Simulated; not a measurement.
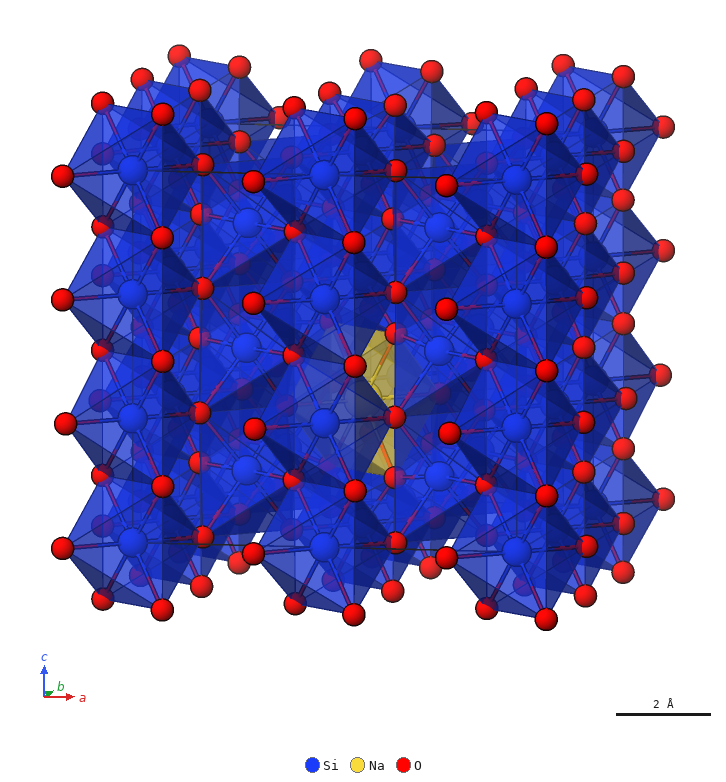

**Figure 1.** The input geometry (polyhedral view of the cell of the calculation, seen slightly off an axis; polyhedra are completed across the faces of the cell).

**Run report: NaSi$_{23}$O$_{48}$, single-point calculation (part 1 of 2)**

The run: single-point calculation of NaSi$_{23}$O$_{48}$ (defect cell, 72 atoms in the cell). Method and program: DFT, HSE06, PAW, plane waves (unnamed code).

## Output
```
Pseudopotentials: kind: paw
Functional definition: HSE06
  parameter a = 0.25
  parameter omega = 0.11/bohr
  exchange = pbe_x - a*pbe_x_sr(omega) + a*exact_x_sr(omega)
  correlation = pbe_c
Crystal: 72 atoms, lattice volume = 565.470 Å³
Basis set: ecut = 420 eV, 10999 PW (Γ), exchange–correlation on 120×120×108 points (8 copies of the dense FFT grid, shifted against one another)
Bands: 268, of which v1, the nominal top of the filled ones, is band 195 counted from 1 (194 counted from 0)
Symmetry: 1 space group operations
k-points: 1
Non-local potential: Si, projectors of the file, l = 0: 2, l = 1: 2, l = 2: 2
Non-local potential: Na, projectors of the file, l = 0: 3, l = 1: 2, l = 2: 1
Non-local potential: O, projectors of the file, l = 0: 2, l = 1: 2, l = 2: 1
PAW form: soft (Blöchl's): semilocal exchange-correlation on the pseudo side does not see the compensation charge
PAW frozen core: Si, regenerated for the run's functional, and the local potential with it (the file was generated under x = pbe(κ = 0.804, μ = 0.2195149727645171), c = pbe(β = 0.06672455060314922))
PAW frozen core: Na, regenerated for the run's functional, and the local potential with it (the file was generated under x = pbe(κ = 0.804, μ = 0.2195149727645171), c = pbe(β = 0.06672455060314922))
PAW frozen core: O, regenerated for the run's functional, and the local potential with it (the file was generated under x = pbe(κ = 0.804, μ = 0.2195149727645171), c = pbe(β = 0.06672455060314922))
PAW one-centre angular grid: Si, 110 points (default); XC on 64 Gauss nodes
PAW one-centre angular grid: Na, 110 points (default); XC on 96 Gauss nodes
PAW one-centre angular grid: O, 110 points (default); XC on 96 Gauss nodes
Initial density: superposition of atomic densities (chi_scale 0.1, normalization cell, long waves kept (reshape's long-wave potential 0.29 eV rms))
Starting moments: Σ|m| = 1.001 μB on 7 of 72 sites
Initial wavefunctions: pseudopotential atomic-orbital guess
Functional: x = pbe(κ = 0.804, μ = 0.2195149727645171), c = pbe(β = 0.06672455060314922), warm-up for x = pbe(κ = 0.804, μ = 0.2195149727645171) + 0.25 (exact − pbe) at short range (hse, ω = 0.20786987370883472 Å⁻¹), c = pbe(β = 0.06672455060314922); HSE06 as pw.x's `hse` composes it (authors' and Libxc's form: `xc: wpbeh`)
iter 1 solved again at ethr=2.86e-2 eV; its pass at ethr=1.00e-1 eV (dr2=1.11e2 eV) is discarded
SCF iter   1: F=—  HF=-43435.715313 eV  |F-HF|=—  |Δ(HF+E_count)|=         —  Δρ=7.33e-2 (↑6.90e-2 ↓7.33e-2)  dr2=1.10e2  dr2_m=1.27e-1  M=0.096 μB ∫|m|=0.205 μB  β_m=0.30  ethr=2.86e-2  ⟨swp⟩=6.0  Hψ=2948  notcnv=0
preconditioner: auto → none  [insulator: Δε(μ)=0.461 eV  Ē_g=19.922 eV  σ=0.010 eV  W_gap=0.54  n_scr=162 (ndim 8)  ℏωp=30.7 eV  f_vac=0.000  D(μ)=61.91/eV (n_scr^D=846)]
SCF iter   2: F=—  HF=-43405.781769 eV  |F-HF|=—  |Δ(HF+E_count)|=    2.99e1  Δρ=3.55e-2 (↑3.27e-2 ↓3.55e-2)  dr2=2.09e1  dr2_m=1.28e-1  M=0.987 μB ∫|m|=1.051 μB  β_m=0.30  ethr=2.84e-2  ⟨swp⟩=7.0  Hψ=1329  notcnv=0  defer=3
SCF iter   3: F=—  HF=-43404.149650 eV  |F-HF|=—  |Δ(HF+E_count)|=    1.63e0  Δρ=2.28e-2 (↑1.95e-2 ↓2.28e-2)  dr2=8.62e0  dr2_m=6.14e-2  M=0.675 μB ∫|m|=0.741 μB  β_m=0.30  ethr=5.37e-3  ⟨swp⟩=8.0  Hψ=1645  notcnv=0  defer=4
SCF iter   4: F=—  HF=-43403.431483 eV  |F-HF|=—  |Δ(HF+E_count)|=   7.18e-1  Δρ=1.45e-2 (↑1.31e-2 ↓1.45e-2)  dr2=1.82e0  dr2_m=4.59e-2  M=0.997 μB ∫|m|=1.051 μB  β_m=0.30  ethr=2.22e-3  ⟨swp⟩=9.5  Hψ=1331  notcnv=0  defer=6
SCF iter   5: F=—  HF=-43403.653595 eV  |F-HF|=—  |Δ(HF+E_count)|=   2.22e-1  Δρ=1.11e-2 (↑6.19e-3 ↓1.11e-2)  dr2=1.59e0  dr2_m=7.90e-2  M=0.984 μB ∫|m|=1.047 μB  β_m=0.30  ethr=4.68e-4  ⟨swp⟩=9.0  Hψ=1345  notcnv=0  defer=19
SCF iter   6: F=—  HF=-43403.703105 eV  |F-HF|=—  |Δ(HF+E_count)|=   4.95e-2  Δρ=5.73e-3 (↑3.30e-3 ↓5.73e-3)  dr2=4.57e-1  dr2_m=2.99e-2  M=1.000 μB ∫|m|=1.076 μB  β_m=0.30  ethr=4.08e-4  ⟨swp⟩=20.0  Hψ=1283  notcnv=2  defer=4
SCF iter   7: F=—  HF=-43403.638404 eV  |F-HF|=—  |Δ(HF+E_count)|=   6.47e-2  Δρ=3.26e-3 (↑1.66e-3 ↓3.26e-3)  dr2=9.95e-2  dr2_m=1.51e-2  M=1.000 μB ∫|m|=1.091 μB  β_m=0.30  ethr=1.18e-4  ⟨swp⟩=7.5  Hψ=1276  notcnv=0  defer=12
SCF iter   8: F=—  HF=-43403.637900 eV  |F-HF|=—  |Δ(HF+E_count)|=   5.04e-4  Δρ=2.61e-3 (↑1.29e-3 ↓2.61e-3)  dr2=8.34e-2  dr2_m=9.32e-3  M=1.000 μB ∫|m|=1.103 μB  β_m=0.30  ethr=2.56e-5  ⟨swp⟩=9.5  Hψ=1433  notcnv=0  defer=12
Mixer restart at iter 8: flushing history
spin-set hold released at iteration 8 (site moments contracting): the magnetisation degrees of freedom join the quasi-Newton model from the next iteration; the mixer history was flushed
SCF iter   9: F=—  HF=-43403.701047 eV  |F-HF|=—  |Δ(HF+E_count)|=   6.31e-2  Δρ=9.80e-3 (↑2.82e-3 ↓9.80e-3)  dr2=1.39e0  dr2_m=8.32e-2  M=1.000 μB ∫|m|=1.105 μB  β_m=0.12  ethr=2.14e-5  ⟨swp⟩=19.5  Hψ=1563  notcnv=1  defer=2  recentre
SCF iter  10: F=—  HF=-43403.635137 eV  |F-HF|=—  |Δ(HF+E_count)|=   6.59e-2  Δρ=2.03e-3 (↑1.01e-3 ↓2.03e-3)  dr2=3.43e-2  dr2_m=6.90e-3  M=1.000 μB ∫|m|=1.107 μB  β_m=0.15  ethr=2.14e-5  ⟨swp⟩=6.0  Hψ=1434  notcnv=0  defer=2
SCF iter  11: F=—  HF=-43403.634219 eV  |F-HF|=—  |Δ(HF+E_count)|=   9.18e-4  Δρ=1.31e-3 (↑8.14e-4 ↓1.31e-3)  dr2=9.81e-3  dr2_m=4.10e-3  M=1.000 μB ∫|m|=1.111 μB  β_m=0.07  ethr=8.81e-6  ⟨swp⟩=5.0  Hψ=1103  notcnv=0  defer=2
SCF iter  12: F=—  HF=-43403.634560 eV  |F-HF|=—  |Δ(HF+E_count)|=   3.41e-4  Δρ=8.70e-4 (↑6.23e-4 ↓8.70e-4)  dr2=1.28e-3  dr2_m=2.49e-3  M=1.000 μB ∫|m|=1.118 μB  β_m=0.05  ethr=2.52e-6  ⟨swp⟩=5.5  Hψ=1070  notcnv=0  defer=2
SCF iter  13: F=—  HF=-43403.635318 eV  |F-HF|=—  |Δ(HF+E_count)|=   7.58e-4  Δρ=6.78e-4 (↑4.75e-4 ↓6.78e-4)  dr2=9.41e-4  dr2_m=1.52e-3  M=1.000 μB ∫|m|=1.125 μB  β_m=0.12  ethr=3.29e-7  ⟨swp⟩=9.0  Hψ=1007  notcnv=0  defer=3
SCF iter  14: F=—  HF=-43403.636303 eV  |F-HF|=—  |Δ(HF+E_count)|=   9.85e-4  Δρ=3.37e-4 (↑2.21e-4 ↓3.37e-4)  dr2=1.12e-3  dr2_m=2.58e-4  M=1.000 μB ∫|m|=1.141 μB  β_m=0.11  ethr=2.42e-7  ⟨swp⟩=6.0  Hψ=1153  notcnv=0  defer=2
SCF iter  15: F=—  HF=-43403.636377 eV  |F-HF|=—  |Δ(HF+E_count)|=   7.37e-5  Δρ=2.60e-4 (↑1.50e-4 ↓2.60e-4)  dr2=6.08e-4  dr2_m=1.17e-4  M=1.000 μB ∫|m|=1.145 μB  β_m=0.17  ethr=2.42e-7  ⟨swp⟩=4.0  Hψ=951  notcnv=0  defer=2
SCF iter  16: F=—  HF=-43403.636351 eV  |F-HF|=—  |Δ(HF+E_count)|=   2.57e-5  Δρ=1.75e-4 (↑1.03e-4 ↓1.75e-4)  dr2=1.41e-4  dr2_m=6.81e-5  M=1.000 μB ∫|m|=1.147 μB  β_m=0.21  ethr=1.56e-7  ⟨swp⟩=4.0  Hψ=938  notcnv=0  defer=2
SCF iter  17: F=—  HF=-43403.636359 eV  |F-HF|=—  |Δ(HF+E_count)|=   7.62e-6  Δρ=8.91e-5 (↑6.74e-5 ↓8.91e-5)  dr2=3.14e-5  dr2_m=2.29e-5  M=1.000 μB ∫|m|=1.150 μB  β_m=0.26  ethr=3.63e-8  ⟨swp⟩=4.5  Hψ=965  notcnv=0  defer=2
SCF iter  18: F=—  HF=-43403.636369 eV  |F-HF|=—  |Δ(HF+E_count)|=   1.01e-5  Δρ=5.86e-5 (↑3.50e-5 ↓5.86e-5)  dr2=8.80e-6  dr2_m=9.28e-6  M=1.000 μB ∫|m|=1.152 μB  β_m=0.34  ethr=8.07e-9  ⟨swp⟩=4.0  Hψ=1024  notcnv=0  defer=2
SCF iter  19: F=—  HF=-43403.636374 eV  |F-HF|=—  |Δ(HF+E_count)|=   5.00e-6  Δρ=3.36e-5 (↑2.11e-5 ↓3.36e-5)  dr2=6.73e-6  dr2_m=2.81e-6  M=1.000 μB ∫|m|=1.153 μB  β_m=0.37  ethr=2.26e-9  ⟨swp⟩=4.0  Hψ=1085  notcnv=0  defer=2
Initial density: handed on by an earlier stage of this run
Starting moments: Σ|m| = 1.001 μB on 7 of 72 sites; this step starts from the density that it was given
Initial wavefunctions: those handed on with the density
Functional: x = pbe(κ = 0.804, μ = 0.2195149727645171) + 0.25 (exact − pbe) at short range (hse, ω = 0.20786987370883472 Å⁻¹), c = pbe(β = 0.06672455060314922); HSE06 as pw.x's `hse` composes it (authors' and Libxc's form: `xc: wpbeh`)
Exchange kernel: α = 0.2500, screened, ω = 0.2079 Å⁻¹, Wigner–Seitz truncation, v(0) = 799.1390 eV·Å³, q-mesh 1×1×1, nearest image of the exchange supercell L = 8.04 Å, pair-density grid 45×45×40, without the augmentation charges, whose exchange is taken in its separable form (sized by the pseudopotential files, 60×60×54 at the most), smooth part of the exchange summed in real space on grids 40×48
Frozen-core exchange: fock
preconditioner: auto → none  [insulator: Δε(μ)=0.424 eV  Ē_g=21.493 eV  σ=0.010 eV  W_gap=1.00  n_scr=162 (ndim 8)  ℏωp=30.7 eV  f_vac=0.000  D(μ)=0.00/eV (n_scr^D=0)]
hybrid outer 1: dexx = +6.695e-1 eV, tail = 1.56e-3 eV
preconditioner: auto → none  [insulator: Δε(μ)=0.248 eV  Ē_g=21.482 eV  σ=0.010 eV  W_gap=1.00  n_scr=162 (ndim 8)  ℏωp=30.7 eV  f_vac=0.000  D(μ)=0.00/eV (n_scr^D=0)]
Mixer restart at iter 32: flushing history
hybrid outer 2: dexx = +4.409e-4 eV, tail = 3.33e-5 eV, Δε = 8.72e-3 eV (about 4.15e-3 eV left of the loop's levels), ΔF = 1.31e-2 eV/Å (tail 9.38e-3)
preconditioner: auto → none  [insulator: Δε(μ)=0.249 eV  Ē_g=21.482 eV  σ=0.010 eV  W_gap=1.00  n_scr=162 (ndim 8)  ℏωp=30.7 eV  f_vac=0.000  D(μ)=0.00/eV (n_scr^D=0)]
Mixer restart at iter 12: flushing history
SCF iter  27: F=—  HF=-43410.380489 eV  |F-HF|=—  |Δ(HF+E_count)|=   4.33e-9  Δρ=5.30e-7 (↑3.68e-7 ↓5.30e-7)  dr2=6.03e-9  dr2_m=2.14e-10  M=1.000 μB ∫|m|=2.215 μB  β_m=0.61  ethr=5.37e-12 (applied; sched 1.00e-12)  ⟨swp⟩=3.5  Hψ=1153  notcnv=0
SCF iter  28: F=—  HF=-43410.380489 eV  |F-HF|=—  |Δ(HF+E_count)|=  7.49e-10  Δρ=2.80e-7 (↑1.78e-7 ↓2.80e-7)  dr2=1.50e-9  dr2_m=1.39e-10  M=1.000 μB ∫|m|=2.215 μB  β_m=0.58  ethr=4.40e-12 (applied; sched 1.00e-12)  ⟨swp⟩=3.0  Hψ=950  notcnv=0
SCF iter  29: F=—  HF=-43410.380489 eV  |F-HF|=—  |Δ(HF+E_count)|=   1.81e-9  Δρ=3.42e-7 (↑1.71e-7 ↓3.42e-7)  dr2=1.67e-9  dr2_m=2.25e-10  M=1.000 μB ∫|m|=2.215 μB  β_m=0.59  ethr=2.53e-12 (applied; sched 1.00e-12)  ⟨swp⟩=4.0  Hψ=1162  notcnv=0
SCF iter  30: F=—  HF=-43410.380489 eV  |F-HF|=—  |Δ(HF+E_count)|=  7.35e-10  Δρ=2.39e-7 (↑1.64e-7 ↓2.39e-7)  dr2=9.17e-10  dr2_m=1.28e-10  M=1.000 μB ∫|m|=2.216 μB  β_m=0.66  ethr=4.29e-12 (applied; sched 1.00e-12)  ⟨swp⟩=2.0  Hψ=925  notcnv=0
SCF iter  31: F=—  HF=-43410.380489 eV  |F-HF|=—  |Δ(HF+E_count)|=  5.31e-10  Δρ=2.22e-7 (↑1.97e-7 ↓2.22e-7)  dr2=1.07e-9  dr2_m=1.17e-10  M=1.000 μB ∫|m|=2.216 μB  β_m=0.61  ethr=2.49e-12 (applied; sched 1.00e-12)  ⟨swp⟩=3.0  Hψ=927  notcnv=0
SCF iter  32: F=—  HF=-43410.380489 eV  |F-HF|=—  |Δ(HF+E_count)|=  3.93e-10  Δρ=2.59e-7 (↑1.77e-7 ↓2.59e-7)  dr2=1.30e-9  dr2_m=1.19e-10  M=1.000 μB ∫|m|=2.216 μB  β_m=0.53  ethr=2.50e-12 (applied; sched 1.00e-12)  ⟨swp⟩=3.0  Hψ=928  notcnv=0
Mixer restart at iter 32: flushing history
SCF iter  33: F=—  HF=-43410.380489 eV  |F-HF|=—  |Δ(HF+E_count)|=  2.84e-10  Δρ=8.40e-7 (↑2.38e-7 ↓8.40e-7)  dr2=4.94e-9  dr2_m=1.07e-9  M=1.000 μB ∫|m|=2.216 μB  β_m=0.53  ethr=4.29e-12 (applied; sched 1.00e-12)  ⟨swp⟩=2.0  Hψ=925  notcnv=0
SCF iter  34: F=—  HF=-43410.380489 eV  |F-HF|=—  |Δ(HF+E_count)|=   7.72e-9  Δρ=2.96e-6 (↑5.03e-7 ↓2.96e-6)  dr2=9.39e-8  dr2_m=8.63e-9  M=1.000 μB ∫|m|=2.216 μB  β_m=0.32  ethr=4.71e-12 (applied; sched 1.00e-12)  ⟨swp⟩=3.0  Hψ=996  notcnv=0  recentre
SCF iter  35: F=—  HF=-43410.380489 eV  |F-HF|=—  |Δ(HF+E_count)|=   8.11e-9  Δρ=4.01e-7 (↑1.02e-7 ↓4.01e-7)  dr2=8.88e-10  dr2_m=2.84e-10  M=1.000 μB ∫|m|=2.216 μB  β_m=0.33  ethr=4.56e-12 (applied; sched 1.00e-12)  ⟨swp⟩=3.0  Hψ=973  notcnv=0
SCF iter  36: F=—  HF=-43410.380489 eV  |F-HF|=—  |Δ(HF+E_count)|=  5.82e-11  Δρ=3.19e-7 (↑1.34e-7 ↓3.19e-7)  dr2=9.15e-10  dr2_m=1.45e-10  M=1.000 μB ∫|m|=2.216 μB  β_m=0.25  ethr=4.29e-12 (applied; sched 1.00e-12)  ⟨swp⟩=2.0  Hψ=925  notcnv=0
SCF iter  37: F=-43410.380489 eV  HF=-43410.380489 eV  |F-HF|=7.28e-11  |Δ(HF+E_count)|=  7.28e-11  Δρ=1.24e-7 (↑6.97e-8 ↓1.24e-7)  dr2=1.05e-10  dr2_m=3.46e-11  M=1.000 μB ∫|m|=2.216 μB  ethr=4.29e-12 (applied; sched 1.00e-12)  ⟨swp⟩=2.0  Hψ=925  notcnv=0
SCF 4 converged in 37 iterations: F = -43410.380489 eV  dr2 = 1.05e-10
  Residual-converged pass: ⟨swp⟩=2.5  Hψ=887  notcnv=0  max |occ|·‖R‖ = 2.5e-7 eV (tolerance 2.7e-7 eV)  dr2=1.15e-10  dr2_m=3.52e-11  dr2_onsite=8.35e-12  max |Δocc| = 4.1e-16
  greatest PAW one-centre occupation: 1.003 electrons in one spin orbital (limit 2), on the Na atom at site 23 (counted from 0), in its partial waves of l = 1
hybrid outer 3: dexx = +2.956e-6 eV, tail = 1.84e-8 eV, Δε = 1.52e-4 eV (about 3.19e-5 eV left of the loop's levels), ΔF = 2.23e-3 eV/Å (tail 2.99e-3)
SCF iter   1: F=—  HF=-43410.380489 eV  |F-HF|=—  |Δ(HF+E_count)|=         —  Δρ=3.12e-7 (↑1.83e-7 ↓3.12e-7)  dr2=1.17e-9  dr2_m=2.06e-10  M=1.000 μB ∫|m|=2.216 μB  β_m=0.30  ethr=2.58e-12 (applied; sched 1.44e-12)  ⟨swp⟩=16.0  Hψ=1706  notcnv=0
SCF iter   2: F=—  HF=-43410.380489 eV  |F-HF|=—  |Δ(HF+E_count)|=  2.91e-11  Δρ=1.45e-7 (↑5.47e-8 ↓1.45e-7)  dr2=3.84e-10  dr2_m=2.98e-11  M=1.000 μB ∫|m|=2.216 μB  β_m=0.28  ethr=4.29e-12 (applied; sched 1.00e-12)  ⟨swp⟩=2.0  Hψ=925  notcnv=0
SCF iter   3: F=-43410.380489 eV  HF=-43410.380489 eV  |F-HF|=7.28e-12  |Δ(HF+E_count)|=  2.18e-11  Δρ=9.47e-8 (↑6.12e-8 ↓9.47e-8)  dr2=1.13e-10  dr2_m=2.50e-11  M=1.000 μB ∫|m|=2.216 μB  ethr=4.29e-12 (applied; sched 1.00e-12)  ⟨swp⟩=2.0  Hψ=925  notcnv=0
SCF 5 converged in 3 iterations: F = -43410.380489 eV  dr2 = 1.13e-10
  Residual-converged pass: ⟨swp⟩=2.0  Hψ=812  notcnv=0  max |occ|·‖R‖ = 1.7e-7 eV (tolerance 2.7e-7 eV)  dr2=1.14e-10  dr2_m=2.53e-11  dr2_onsite=4.71e-12  max |Δocc| = 1.4e-18
hybrid outer 4: dexx = +7.822e-11 eV, tail = 2.96e-9 eV, Δε = 2.52e-6 eV (about 2.74e-5 eV left of the loop's levels), ΔF = 1.52e-5 eV/Å (tail 3.54e-4)
WARN: the filled states extend beyond the cell (their overlap across the Brillouin zone is 0.073, against 0 in a metal and nearly 1 for localised states). With one k-point a hybrid's gap, moments and forces can then be wrong. Use a denser k-mesh, or a larger cell for a defect
NSCF: frozen V_eff on 1 k-points
this state was not tested for a lower state beside it, because the functional holds exact exchange (a hybrid, or Hartree-Fock), whose exchange loop this test does not read (fock_operator); the stability check (scf.self_checks: high) cannot read this state: a pseudopotential is PAW: the check reads norm-conserving sets alone
hybrid SCF converged: 4 outer / 90 inner (+25 warm-up), last move |dexx| = 7.82e-11 eV, tail = 2.96e-9 eV
Magnetization: 1.0000 μB (195.0000 up, 194.0000 down)
Absolute magnetization: 2.2234 μB (∫|ρ↑−ρ↓|, with the PAW one-centre terms)
Spin contamination: 0.4589 ħ² per cell (⟨S²⟩ above its minimum at these occupations)
Per-site moments (μB) at R_I (Å): [(0.0005088993308287698, 0.7271117421289992), (0.0009881232544570236, 0.7114981314249474), (0.0005114167353578979, 0.7271111571266351), (0.0002983799917740785, 0.7255084673977064), (0.00040861769537798, 0.7284695454533797), (0.0002995894873754215, 0.7254516298151559), (0.0002931606817370733, 0.7254848011392394), (0.00040607329550695697, 0.728533338709946), (0.0003
Free energy (F): -43410.380489 eV
Harris-Foulkes:  -43410.380489 eV  (|F-HF|=7.28e-12)
Internal energy: -43410.380488 eV  (E = F + TS)
E sigma→0 (E₀):  -43410.380488 eV
Entropy (-TS):   -0.000001 eV (-0.000 meV/atom)
Fermi energy:    8.779593 eV
--- Per-component energies (eV) ---
  E_band       = -180.011777
  E_kinetic    = 9891.520447
  E_local      = -15797.510303  (includes V_loc(G=0)·N_el)
  E_nonlocal   = 2864.298781
  E_hartree    = 5618.373109
  E_xc         = -3962.536760
  E_vxc        = -4594.730041  (∫ρ·V_xc dr)
  E_exx        = -1145.255802  (= α·E_x^exact, valence–valence)
  E_paw        = -19514.904923  (= ΣΔE_a)
  E_vpaw       = -1489.945867  (= ΣTr[D̂ρ^β])
  E_aug_tail   = 0.120614  (compensation charges beyond the density's cutoff)
  E_ewald      = -21361.812389
  E_core_change = -2.673262  (= ΣΔE_core)
  E_smearing   = -0.000001  (= −TS)
  E_closure    = -0.000001  (closes the sum)
  Σ components = -43410.380489   (vs F -43410.380489, Δ=0.00e0)
```

A run of the HSE06 single point behind this (72 atoms in its input) took 26 s (wall time) on one NVIDIA GB200 GPU, with 8 threads of Arm Neoverse V2. Launch command: `dft run in.yaml --threads 8 --pin off --max-ram 118750MiB --runs-dir r --events-out ev --progress --plain --backend cuda --devices 0, --max-vram 170GiB`. The host was shared, and the unnamed code was a development build.
